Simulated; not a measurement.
# SbAs and BiSb: how the bands change down the column

SbAs and BiSb in single layers of one structure, both from a PBE calculation by the program. They differ in one element alone, As and Bi, which stand in one column of the periodic table. Each panel has its zero at its own valence-band top.

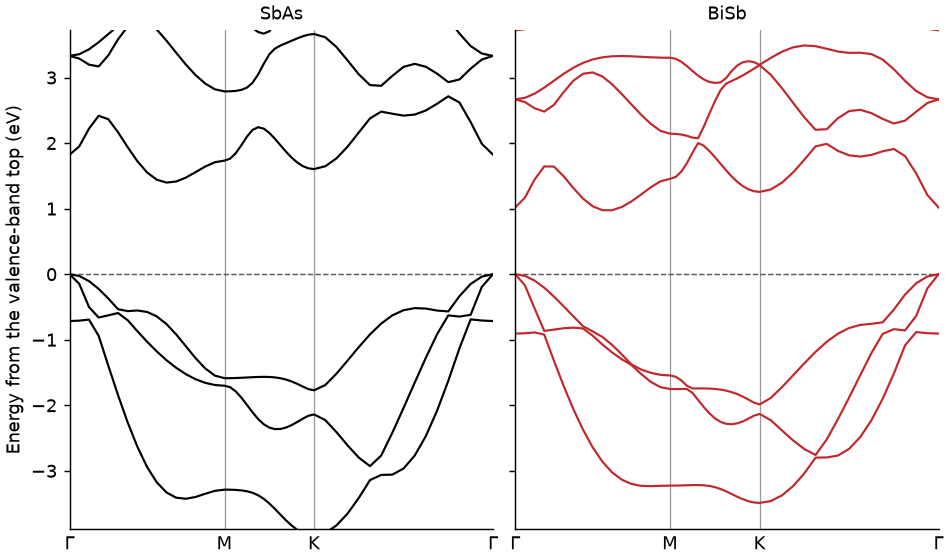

| compound | a (Å) | gap on the path (eV) | kind | valence top | conduction bottom |
| --- | --- | --- | --- | --- | --- |
| SbAs | 3.82 | 1.40 | indirect | Γ | between M and Γ (about 38 % of the way from M) |
| BiSb | 4.18 | 0.98 | indirect | Γ | between M and Γ (about 37 % of the way from M) |

From SbAs to BiSb the gap falls, from 1.40 to 0.98 eV. Both gaps are indirect on this path. Spin–orbit coupling is left out, which matters most for the heaviest of them.

What the underlying runs cost (SCF, bands and DOS, PBE-D3(BJ), 2 atoms, k-mesh 12×12×1, cutoff 420 eV), all on 2 threads of Arm Neoverse V2, shared host:

| formula | wall time |
| --- | --- |
| SbAs | 8.3 s |
| BiSb | 9.4 s |
